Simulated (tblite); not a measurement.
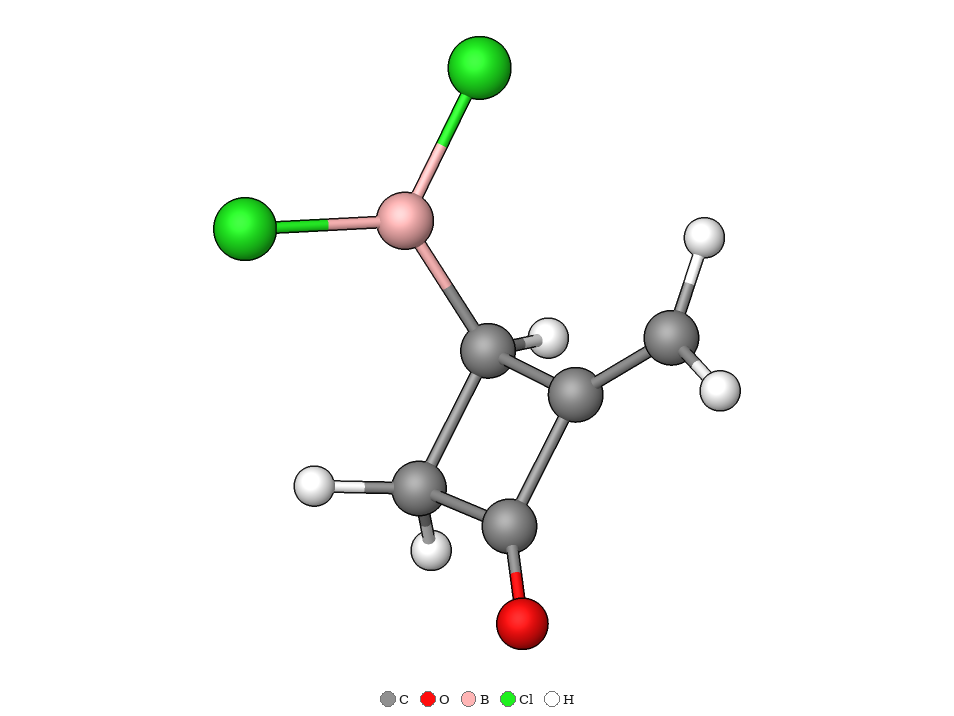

Figure made from data computed with tblite.

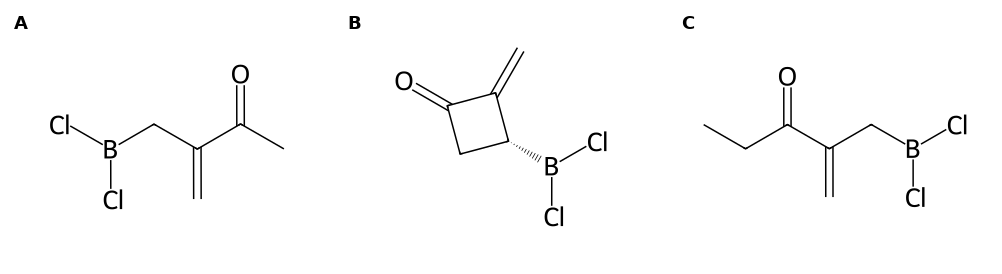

The first picture shows one of the molecules drawn in the second. Which?

B, `C=C1C(=O)C[C@H]1B(Cl)Cl`.

Timing: 3 timed runs behind this (inputs of 14 to 19 atoms) needed 0.6 to 1 s of wall time each, on one thread of Arm Neoverse V1. The hosts were shared with other jobs.
